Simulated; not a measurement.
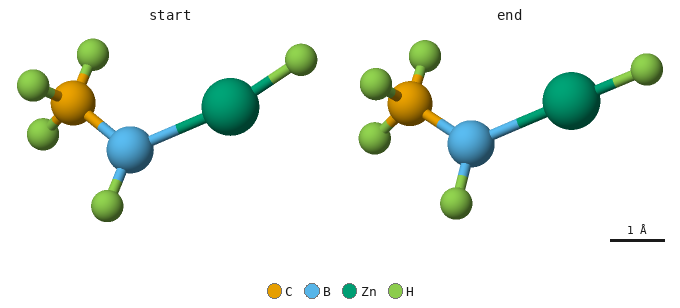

The structure of CH₅BZn before (left) and after (right) a relaxation, at one scale.

A ball-and-stick model, seen at a tilt.

The start comes from GFN2-xTB.

Theory: RKS PBE0-D4/def2-TZVP.

Input file:
```yaml
crystal:
  periodic: [false, false, false]
  atoms:
    - {symbol: C, position_ang: [-0.278360, 0.845390, -0.679220]}
    - {symbol: B, position_ang: [0.408620, 0.219310, 0.593620]}
    - {symbol: Zn, position_ang: [0.180340, -1.799900, 0.972400]}
    - {symbol: H, position_ang: [-1.032320, 0.238760, -1.181140]}
    - {symbol: H, position_ang: [-0.716430, 1.823880, -0.477730]}
    - {symbol: H, position_ang: [0.514060, 1.032340, -1.409580]}
    - {symbol: H, position_ang: [1.052660, 1.000560, 1.192710]}
    - {symbol: H, position_ang: [-0.128560, -3.360330, 0.988940]}
basis:
  gaussian: {orbitals: def2-TZVP}
hamiltonian: {xc: pbe0, dispersion: d4}
relax: {f_tol: 0.005, max_steps: 150}
```

Launched with:
```bash
dft run in.yaml --threads 2 --pin off --events-out ev --progress --plain --max-ram 4352MiB
```

Q: Summarise the run.

A: H8 moves most after the best rigid fit: 0.28 Å. By element the largest moves are H 0.28 Å, B 0.14 Å, Zn 0.11 Å, C 0.09 Å. Among the contacts that change: B2–H7 1.176 → 1.206 Å, Zn3–H8 1.591 → 1.562 Å, B2–Zn3 2.067 → 2.088 Å, C1–B2 1.576 → 1.556 Å. Among the angles between lasting bonds that change: B2–Zn3–H8 169.0° → 179.6°, Zn3–B2–H7 128.0° → 118.8°, C1–B2–Zn3 119.2° → 125.7°. The energy falls by 0.066 eV in 8 accepted moves (9 points after the start). The largest force component goes from 0.69 to 0.0046 eV/Å. The line search rejected the trial step at point 3 of the run, counted from 0. The run took 32 s on 2 threads of Arm Neoverse V1 (shared host).
